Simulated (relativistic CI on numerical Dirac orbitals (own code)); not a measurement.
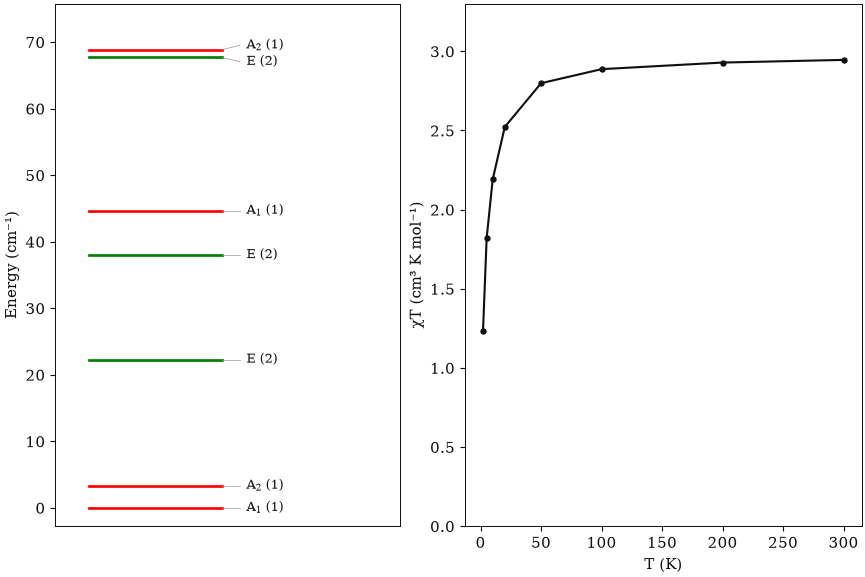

Mn³⁺ (3d⁴) in a field of D3d symmetry with 10Dq = 14,350, Dσ = 1,200, Dτ = 330 cm⁻¹. Labels give the double-group representation and, in brackets, the degeneracy; the lowest 7 of 141 levels are drawn. The calculation used relativistic CI on Dirac orbitals, KLI exchange-only orbitals, Breit term, model QED, valence Slater integrals scaled by 0.9. One open-shell configuration in a parametric field without covalency; powder susceptibility by Van Vleck's formula.

**What are the ground level and the first gap?**

The free ion's lowest level is ⁵D₀. The ground level is A₁, a singlet, with total spin S = 2.00 (from expectation values). The next level lies at 3.3 cm⁻¹ (A₂). The field lowers the ground state by 8,970 cm⁻¹ against the free ion. χT is 1.24 cm³ K mol⁻¹ at 2 K, 2.80 at 50 K and 2.95 at 300 K, an effective moment of 4.85 μB at room temperature.
